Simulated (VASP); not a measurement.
# InP: structure and properties in VASP, part 2 of 5

How well does PBE + D3(BJ) reproduce what experiment finds for InP? The cell is relaxed first, and properties follow on it. The start is a cell from a database of measured crystal structures.

VASP 6.6.1, plane waves and PAW; the level of theory is named at each step.

So far, gap on the k-mesh (eV): step 2 (full relaxation (PBE + D3(BJ))) 0.626; step 3 (second relaxation) 0.626. The relaxed cell has a = 5.891 Å (conventional setting).

## Step 4: Density, ELF and potential (PBE + D3(BJ))

Level of this step: PBE with D3(BJ); plane waves and PAW (In_d, P) (VASP).

The relaxed cell gets a fresh self-consistent run, on a basis set for its own volume, to fix the density and to check the remaining stress.

Input file INCAR:

```
SYSTEM = InP
PREC = Accurate
ENCUT = 400
EDIFF = 1E-06
NELM = 100
ISMEAR = 0
SIGMA = 0.05
LREAL = .FALSE.
ALGO = Normal
GGA = PE
IVDW = 12
NBANDS = 15
LORBIT = 11
LWAVE = .FALSE.
LCHARG = .TRUE.
ISIF = 2
LELF = .TRUE.
LVHAR = .TRUE.
```

Input file POSCAR:

```
InP
1.0
    0.0000000000      2.9457387471      2.9457387471
    2.9457387471      0.0000000000      2.9457387471
    2.9457387471      2.9457387471      0.0000000000
In P
1 1
Direct
    0.0000000000      0.0000000000      0.0000000000
    0.2500000000      0.2500000000      0.2500000000
```

Input file KPOINTS:

```
Automatic mesh
0
Gamma
7 7 7
0 0 0
```

The projector-augmented-wave data sets are In_d and P (PBE family, release 64).

The run is started by

```bash
mpirun -np 2 vasp_std
```

What it wrote:

```text
[banner, memory and clock lines left out]
running    2 mpi-ranks, on    1 nodes
 distrk:  each k-point on    2 cores,    1 groups
 distr:  one band on    1 cores,    2 groups

 POSCAR found type information on POSCAR InP
 POSCAR found :  2 types and       2 ions
 LDA part: xc-table for (Slater+PW92), standard interpolation
|                                                                             |
|           W    W    AA    RRRRR   N    N  II  N    N   GGGG   !!!           |
|           W    W   A  A   R    R  NN   N  II  NN   N  G    G  !!!           |
|           W    W  A    A  R    R  N N  N  II  N N  N  G       !!!           |
|           W WW W  AAAAAA  RRRRR   N  N N  II  N  N N  G  GGG   !            |
|           WW  WW  A    A  R   R   N   NN  II  N   NN  G    G                |
|           W    W  A    A  R    R  N    N  II  N    N   GGGG   !!!           |
|                                                                             |
|     The number of bands has been changed from the values supplied in        |
|     The orbitals not found in the WAVECAR file will be initialized with     |
|     random numbers, which is usually adequate. For correlated               |
|     calculations, however, you should redo the groundstate calculation.     |
|     I found NBANDS = 15. Now, NBANDS = 16.                                  |
|                                                                             |

 POSCAR, INCAR and KPOINTS ok, starting setup
 FFT: planning ... GRIDC
 FFT: planning ... GRID_SOFT
 FFT: planning ... GRID
 WAVECAR not read
 entering main loop
       N       E                     dE             d eps       ncg     rms          rms(c)
DAV:   1     0.101015070464E+03    0.10102E+03   -0.70865E+03   640   0.103E+03
DAV:   2    -0.221693623030E+01   -0.10323E+03   -0.98708E+02   728   0.265E+02
DAV:   3    -0.863199493785E+01   -0.64151E+01   -0.63916E+01   776   0.690E+01
DAV:   4    -0.880032426591E+01   -0.16833E+00   -0.16827E+00   888   0.120E+01
DAV:   5    -0.880800427987E+01   -0.76800E-02   -0.76798E-02   864   0.217E+00    0.553E+00
DAV:   6    -0.841722026439E+01    0.39078E+00   -0.61558E-01  1032   0.126E+01    0.332E+00
DAV:   7    -0.838942752292E+01    0.27793E-01   -0.15987E-01   904   0.310E+00    0.125E+00
DAV:   8    -0.838992914181E+01   -0.50162E-03   -0.15091E-02   792   0.145E+00    0.300E-01
DAV:   9    -0.839055307886E+01   -0.62394E-03   -0.12728E-03   752   0.385E-01    0.145E-01
DAV:  10    -0.839070055326E+01   -0.14747E-03   -0.23354E-04   928   0.198E-01    0.939E-02
DAV:  11    -0.839078005156E+01   -0.79498E-04   -0.12073E-04   752   0.941E-02    0.390E-02
DAV:  12    -0.839077948111E+01    0.57045E-06   -0.74136E-06   784   0.254E-02
   1 F= -.90073746E+01 E0= -.90073746E+01  d E =-.461237E-13
```

Run time: 8.8 s. Hardware: 2 MPI ranks of AMD EPYC 7R43, shared host; peak memory 0.22 GiB; 16 s of CPU time.

OUTCAR, selected parts (step 4):

```text
The static configuration has the point symmetry T_d .

 Found     20 irreducible k-points:

   k-points           NKPTS =     20   k-points in BZ     NKDIM =     20   number of bands    NBANDS=     16

   NELECT =      18.0000    total number of electrons

 E-fermi :   5.2592

 k-point     1 :       0.0000    0.0000    0.0000
  band No.  band energies     occupation
    ...
      5      -8.9919      2.00000
      6      -6.3900      2.00000
      7       5.0225      2.00000
      8       5.0225      2.00000
      9       5.0225      2.00000
     10       5.6483      0.00000
     11       9.1130      0.00000
     12       9.1130      0.00000
     13       9.1130      0.00000
     14      13.5299      0.00000
    ...

 k-point     2 :       0.1429    0.0000    0.0000
  band No.  band energies     occupation
    ...
      5      -8.9916      2.00000
      6      -6.1637      2.00000
      7       3.2105      2.00000
      8       4.7938      2.00000
      9       4.7938      2.00000
     10       6.6964      0.00000
     11       9.3391      0.00000
     12       9.4526      0.00000
     13       9.4526      0.00000
     14      13.7258      0.00000
    ...

 Edisp (eV)   -0.61660

  Total       0.00170     0.00170     0.00170     0.00000     0.00000     0.00000
  in kB       0.05318     0.05318     0.05318     0.00000     0.00000     0.00000
  external pressure =        0.05 kB  Pullay stress =        0.00 kB

 POSITION                                       TOTAL-FORCE (eV/Angst)
 -----------------------------------------------------------------------------------
      0.00000      0.00000      0.00000         0.000000      0.000000      0.000000
      1.47287      1.47287      1.47287        -0.000000     -0.000000     -0.000000
 -----------------------------------------------------------------------------------
    total drift:                                0.000000      0.000000      0.000000

  FREE ENERGIE OF THE ION-ELECTRON SYSTEM (eV)
  ---------------------------------------------------
  free  energy   TOTEN  =        -9.0073745682 eV

  energy  without entropy=       -9.0073745682  energy(sigma->0) =       -9.00737457

[... 8 parts as in an earlier step ...]

[... 5 further parts left out ...]
```

Numbers from this step:

```
SCF cycles                     : 12
bands                          : 16
Fermi energy                   : 5.259 eV
pressure                       : 0.005318 GPa
gap on the k-mesh              : 0.6258 eV
least direct gap on the k-mesh : 0.6258 eV
```

Valence electrons inside each PAW sphere by angular momentum. Sphere charges, by row:

| atom | s (e) | p (e) | d (e) | tot (e) |
| --- | --- | --- | --- | --- |
| In1 | 0.826 | 0.752 | 9.898 | 11.48 |
| P2 | 1.031 | 1.489 | 0 | 2.52 |

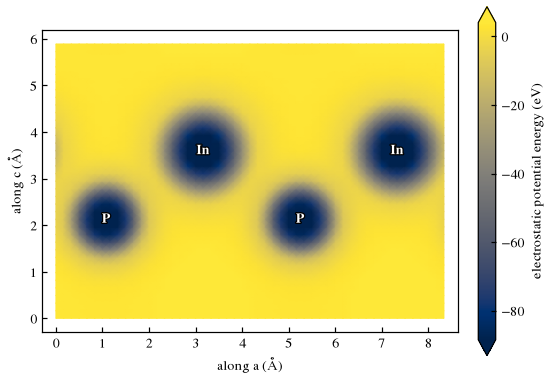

Electrostatic potential energy in the ac plane of a cell with a along [110], b along [-110] and c along [001] of the cube at fractional y = 0.000, with atoms of In and P within 0.2 Å of it. With pseudopotentials it is smooth inside the atoms' cores, unlike the true potential. The map starts off the cell's origin, so that atoms lie inside it.

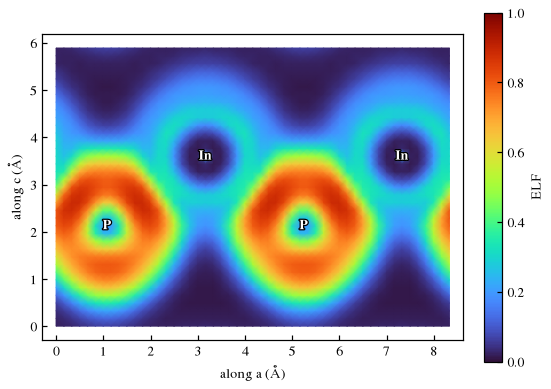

ELF in the ac plane of a cell with a along [110], b along [-110] and c along [001] of the cube at fractional y = 0.000, with atoms of In and P within 0.2 Å of it. It is the smooth field of the valence electrons, not physical close to the nuclei. The map starts off the cell's origin, so that atoms lie inside it.

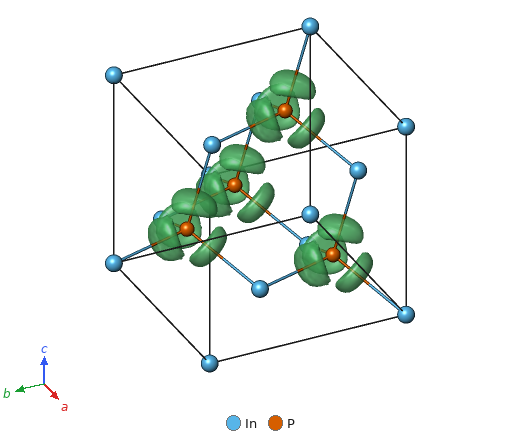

Surface of ELF = 0.81. Bonds to atoms that aren't drawn are left out.

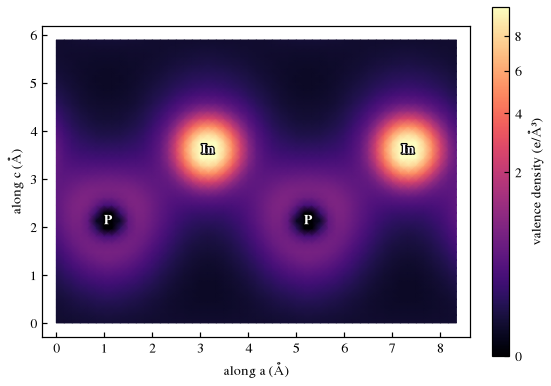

Valence density in the ac plane of a cell with a along [110], b along [-110] and c along [001] of the cube at fractional y = 0.000, with atoms of In and P within 0.2 Å of it. It is the smooth field of the valence electrons, not physical close to the nuclei. The map starts off the cell's origin, so that atoms lie inside it. The colour scale is stretched toward low values.

In this run the pressure is 0.01 GPa, small enough to go on.

## Step 5: Band structure (PBE + D3(BJ))

Levels along the symmetry lines show where the bands peak and cross; KPOINTS_OPT computes them in the converged potential.

Input file INCAR:

```
SYSTEM = InP
PREC = Accurate
ENCUT = 400
EDIFF = 1E-06
NELM = 100
ISMEAR = 0
SIGMA = 0.05
LREAL = .FALSE.
ALGO = Normal
GGA = PE
IVDW = 12
NBANDS = 21
LORBIT = 11
LWAVE = .FALSE.
LCHARG = .FALSE.
KPAR = 2
```

POSCAR is that of step 4.

KPOINTS is that of step 4.

Input file KPOINTS_OPT:

```
Line mode
16
Line-mode
Reciprocal
  0.00000000   0.00000000   0.00000000 GAMMA
  0.50000000   0.00000000   0.50000000 X

  0.50000000   0.00000000   0.50000000 X
  0.50000000   0.25000000   0.75000000 W

  0.50000000   0.25000000   0.75000000 W
  0.37500000   0.37500000   0.75000000 K

  0.37500000   0.37500000   0.75000000 K
  0.00000000   0.00000000   0.00000000 GAMMA

  0.00000000   0.00000000   0.00000000 GAMMA
  0.50000000   0.50000000   0.50000000 L

  0.50000000   0.50000000   0.50000000 L
  0.62500000   0.25000000   0.62500000 U

  0.62500000   0.25000000   0.62500000 U
  0.50000000   0.25000000   0.75000000 W

  0.50000000   0.25000000   0.75000000 W
  0.50000000   0.50000000   0.50000000 L

  0.50000000   0.50000000   0.50000000 L
  0.37500000   0.37500000   0.75000000 K

  0.62500000   0.25000000   0.62500000 U
  0.50000000   0.00000000   0.50000000 X
```

The run is started by

```bash
mpirun -np 2 vasp_std
```

What it wrote:

```text
[... set-up lines as in an earlier step ...]
 entering main loop
       N       E                     dE             d eps       ncg     rms          rms(c)
DAV:   1     0.117202113477E+03    0.11720E+03   -0.65906E+03   871   0.777E+02
DAV:   2     0.111016046267E+01   -0.11609E+03   -0.10886E+03   901   0.241E+02
DAV:   3    -0.852954930264E+01   -0.96397E+01   -0.95431E+01   988   0.669E+01
DAV:   4    -0.879565561692E+01   -0.26611E+00   -0.26583E+00   999   0.111E+01
DAV:   5    -0.880810881310E+01   -0.12453E-01   -0.12452E-01  1230   0.226E+00    0.555E+00
DAV:   6    -0.841826716235E+01    0.38984E+00   -0.41293E-01  1303   0.964E+00    0.324E+00
DAV:   7    -0.838936493579E+01    0.28902E-01   -0.11157E-01  1244   0.228E+00    0.126E+00
DAV:   8    -0.838997461239E+01   -0.60968E-03   -0.14146E-02  1039   0.104E+00    0.266E-01
DAV:   9    -0.839053871064E+01   -0.56410E-03   -0.10069E-03   996   0.250E-01    0.122E-01
DAV:  10    -0.839069893083E+01   -0.16022E-03   -0.17682E-04  1067   0.163E-01    0.663E-02
DAV:  11    -0.839078027677E+01   -0.81346E-04   -0.11096E-04   925   0.757E-02    0.275E-02
DAV:  12    -0.839077947442E+01    0.80236E-06   -0.48402E-06   993   0.144E-02
   1 F= -.90073746E+01 E0= -.90073746E+01  d E =-.418013E-19
 Start KPOINTS_OPT (optional k-point list driver)
k-point batch [1-20\160]
       N       E                     dE             ncg
DAV:   1     0.943780603575E+03   -0.59549E+04      874
DAV:   2    -0.147297581144E+04   -0.24168E+04      895
DAV:   3    -0.167457390295E+04   -0.20160E+03     1008
DAV:   4    -0.168010496840E+04   -0.55311E+01     1039
DAV:   5    -0.168037207887E+04   -0.26711E+00     1158
DAV:   6    -0.168037946123E+04   -0.73824E-02     1104
DAV:   7    -0.168037960197E+04   -0.14074E-03     1156
DAV:   8    -0.168037960379E+04   -0.18205E-05      928
DAV:   9    -0.168037960395E+04   -0.16046E-06      638
[...]
k-point batch [141-160\160]
       N       E                     dE             ncg
DAV:   1     0.680056967834E+03   -0.10852E+05      873
DAV:   2    -0.159838249375E+04   -0.22784E+04      893
DAV:   3    -0.179000376818E+04   -0.19162E+03     1082
DAV:   4    -0.179536265762E+04   -0.53589E+01      986
DAV:   5    -0.179561512812E+04   -0.25247E+00     1251
DAV:   6    -0.179561808567E+04   -0.29575E-02     1026
DAV:   7    -0.179561818913E+04   -0.10346E-03     1239
DAV:   8    -0.179561818999E+04   -0.85938E-06      843
```

It took 48 s on 2 MPI ranks; peak memory 0.28 GiB.

From OUTCAR (step 5):

```text
   k-points           NKPTS =     20   k-points in BZ     NKDIM =     20   number of bands    NBANDS=     21

   NELECT =      18.0000    total number of electrons

 E-fermi :   5.3240

 k-point     1 :       0.0000    0.0000    0.0000
  band No.  band energies     occupation
    ...
      5      -8.9921      2.00000
      6      -6.3899      2.00000
      7       5.0227      2.00000
      8       5.0227      2.00000
      9       5.0227      2.00000
     10       5.6483      0.00000
     11       9.1129      0.00000
     12       9.1129      0.00000
     13       9.1129      0.00000
     14      13.5297      0.00000
    ...

 Edisp (eV)   -0.61660

  Total       0.00383     0.00383     0.00383    -0.00000     0.00000    -0.00000
  in kB       0.11997     0.11997     0.11997    -0.00000     0.00000    -0.00000
  external pressure =        0.12 kB  Pullay stress =        0.00 kB

  FREE ENERGIE OF THE ION-ELECTRON SYSTEM (eV)
  ---------------------------------------------------
  free  energy   TOTEN  =        -9.0073745615 eV

  energy  without entropy=       -9.0073745615  energy(sigma->0) =       -9.00737456

[... 9 parts as in an earlier step ...]

[... 8 further parts left out ...]
```

Spin-orbit coupling is off here; with elements this heavy it splits and shifts levels by tenths of an eV or more.

Numbers from this step:

- bands: 21
- Fermi energy: 5.324 eV
- pressure: 0.01200 GPa
- least gap on mesh and path: 0.6252 eV
- least direct gap on mesh and path: 0.6256 eV

Electronic bands along the path, in eV, zero at the valence-band top; v1 is the highest filled band, c1 the lowest empty one:

| point | v3 | v2 | v1 | c1 | c2 | c3 | c4 |
| --- | --- | --- | --- | --- | --- | --- | --- |
| Γ | 0.00 | 0.00 | 0.00 | 0.63 | 4.09 | 4.09 | 4.09 |
| X | -5.68 | -2.27 | -2.27 | 1.79 | 2.27 | 9.12 | 9.49 |
| W | -5.54 | -2.89 | -2.84 | 4.29 | 4.32 | 5.53 | 6.21 |
| K | -5.54 | -3.23 | -1.89 | 2.37 | 4.36 | 7.47 | 7.50 |
| Γ | 0.00 | 0.00 | 0.00 | 0.63 | 4.09 | 4.09 | 4.09 |
| L | -5.65 | -0.95 | -0.95 | 1.46 | 4.81 | 4.81 | 7.07 |
| U | -5.54 | -3.23 | -1.89 | 2.37 | 4.36 | 7.47 | 7.50 |
| W | -5.54 | -2.89 | -2.84 | 4.29 | 4.32 | 5.53 | 6.21 |
| L | -5.65 | -0.95 | -0.95 | 1.46 | 4.81 | 4.81 | 7.07 |
| K | -5.54 | -3.23 | -1.89 | 2.37 | 4.36 | 7.47 | 7.50 |
| jump to U | -5.54 | -3.23 | -1.89 | 2.37 | 4.36 | 7.47 | 7.50 |
| X | -5.68 | -2.27 | -2.27 | 1.79 | 2.27 | 9.12 | 9.49 |

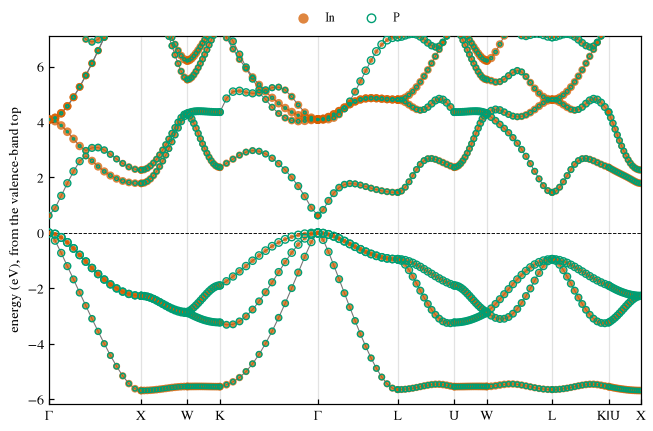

Electronic bands along the path; dots are coloured as in the legend, and their area grows with the weight.

The path finds the gap of the mesh within 0.02 eV, so the mesh comes close to both band edges.

## Step 6: Density of states (PBE + D3(BJ))

A density of states needs more k-points than a total energy; ISMEAR = -5 takes tetrahedra, and LORBIT projects the states on the PAW spheres. The mesh is finer than in the run before.

Edit INCAR of step 5 so:

```diff
@@ -5,3 +5,3 @@
 NELM = 100
-ISMEAR = 0
+ISMEAR = -5
 SIGMA = 0.05
@@ -16 +16,2 @@
 KPAR = 2
+NEDOS = 2001
```

POSCAR is that of step 5.

Input file KPOINTS:

```
Automatic mesh
0
Gamma
10 10 10
0 0 0
```

The run is started by

```bash
mpirun -np 2 vasp_std
```

What it wrote:

```text
[... set-up lines as in an earlier step ...]
 entering main loop
       N       E                     dE             d eps       ncg     rms          rms(c)
DAV:   1     0.121966350446E+03    0.12197E+03   -0.66624E+03  2012   0.788E+02
DAV:   2     0.201922539387E+01   -0.11995E+03   -0.11198E+03  2120   0.248E+02
DAV:   3    -0.849204453101E+01   -0.10511E+02   -0.10403E+02  2379   0.699E+01
DAV:   4    -0.879676528396E+01   -0.30472E+00   -0.30443E+00  2362   0.117E+01
DAV:   5    -0.881058358229E+01   -0.13818E-01   -0.13817E-01  2866   0.238E+00    0.556E+00
DAV:   6    -0.842272084108E+01    0.38786E+00   -0.41751E-01  3136   0.962E+00    0.324E+00
DAV:   7    -0.839406007621E+01    0.28661E-01   -0.10953E-01  2895   0.226E+00    0.126E+00
DAV:   8    -0.839464034911E+01   -0.58027E-03   -0.14102E-02  2396   0.103E+00    0.267E-01
DAV:   9    -0.839519512043E+01   -0.55477E-03   -0.98066E-04  2374   0.240E-01    0.123E-01
DAV:  10    -0.839535819207E+01   -0.16307E-03   -0.17739E-04  2491   0.166E-01    0.655E-02
DAV:  11    -0.839543803133E+01   -0.79839E-04   -0.11253E-04  2124   0.782E-02    0.270E-02
DAV:  12    -0.839543726338E+01    0.76795E-06   -0.48365E-06  2391   0.148E-02
   1 F= -.90120324E+01 E0= -.90120324E+01  d E =0.000000E+00
```

The job ended after 19 s (2 MPI ranks; peak memory 0.28 GiB).

OUTCAR, selected parts (step 6):

```text
   k-points           NKPTS =     47   k-points in BZ     NKDIM =     47   number of bands    NBANDS=     21

   NELECT =      18.0000    total number of electrons

 E-fermi :   5.0390

 k-point     1 :       0.0000    0.0000    0.0000
  band No.  band energies     occupation
    ...
      5      -8.9911      2.00000
      6      -6.3926      2.00000
      7       5.0196      2.00000
      8       5.0196      2.00000
      9       5.0196      2.00000
     10       5.6463      0.00000
     11       9.1121      0.00000
     12       9.1121      0.00000
     13       9.1121      0.00000
     14      13.5280      0.00000
    ...

 Edisp (eV)   -0.61660

  Total       0.00731     0.00731     0.00731     0.00000    -0.00000    -0.00000
  in kB       0.22904     0.22904     0.22904     0.00000    -0.00000    -0.00000
  external pressure =        0.23 kB  Pullay stress =        0.00 kB

 POSITION                                       TOTAL-FORCE (eV/Angst)
 -----------------------------------------------------------------------------------
      0.00000      0.00000      0.00000         0.000000     -0.000000     -0.000000
      1.47287      1.47287      1.47287        -0.000000      0.000000      0.000000
 -----------------------------------------------------------------------------------
    total drift:                                0.000000      0.000000      0.000000

  FREE ENERGIE OF THE ION-ELECTRON SYSTEM (eV)
  ---------------------------------------------------
  free  energy   TOTEN  =        -9.0120323505 eV

  energy  without entropy=       -9.0120323505  energy(sigma->0) =       -9.01203235

[... 6 parts as in an earlier step ...]

[... 10 further parts left out ...]
```

Numbers from this step:

| Item | Value |
| --- | --- |
| irreducible k-points | 47 |
| free energy (TOTEN) | -9.012 eV |
| Fermi energy | 5.039 eV |
| pressure | 0.02290 GPa |
| gap on the k-mesh | 0.6267 eV |
| least direct gap on the k-mesh | 0.6267 eV |

The density of states has structure finer than the step of the table below, so its rows give means over 2 eV, whole bins alone (the curve runs from -12.0 to 8.54 eV). Peaks (eV: height): total -5.4: 3.72, 2.7: 2.39, 4.5: 2.64, 5.6: 2.14; P p -5.4: 0.525, -3.0: 0.415, -1.1: 0.554, 4.5: 0.308; In p -3.0: 0.273, -2.2: 0.324, 4.5: 0.383, 5.6: 0.395; In s -5.4: 1.35, 2.7: 0.362; P s -9.2: 0.908, 2.7: 0.132.

States under -12.0 eV and over 8.5 eV are left out. The density of states by energy, zero at the valence-band top; means over each step; values in states/eV/cell:

| energy (eV) | total | P p | In p | In s | P s |
| --- | --- | --- | --- | --- | --- |
| -10 | 0.962 | 0.00352 | 0.0357 | 0.0742 | 0.413 |
| -8 | 6.3e-4 | 0 | 3.4e-5 | 4.3e-6 | 3.1e-4 |
| -6 | 0.566 | 0.0803 | 0.0172 | 0.200 | 0.0172 |
| -4 | 0.475 | 0.0821 | 0.0367 | 0.0947 | 0.0305 |
| -2 | 1.65 | 0.461 | 0.248 | 0.0323 | 0.0146 |
| 0 | 0.306 | 0.108 | 0.0362 | 0.00193 | 0.00103 |
| 2 | 0.834 | 0.0908 | 0.0687 | 0.130 | 0.0597 |
| 4 | 1.30 | 0.159 | 0.178 | 0.0903 | 0.0293 |
| 6 | 1.36 | 0.160 | 0.245 | 0.0166 | 0.0194 |

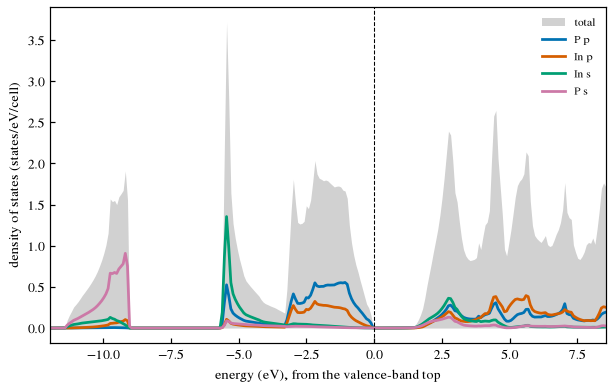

Density of states, plotted against energy.

The gap on this mesh is 0.63 eV. In the top eV of the valence band the largest shares in the PAW spheres are P p 35 % and In p 12 %; in the lowest eV of the conduction band, In s 23 %, P s 20 % and P p 12 %. The rest lies in smaller channels or between the spheres.

(Part 2 of 5 ends here.)

[Lines on the potential files, build, host, timing and source positions are cut from VASP's logs without a mark.]

[Logs are printed without paths, hosts, clocks, repeated set-up lines and the standing remarks that a program may print on its own settings, such as how far it seeks lower states.]

[Hosts, paths, dates, database ids (printed as entryN), source tags and the programs' standing remarks are cut or masked in the printed files.]

[A measured line is paired with the nearest computed mode of its activity, which favours agreement.]

[In band tables of VASP the shares of atoms and orbitals are scaled to a sum of 1 inside the atoms' spheres.]
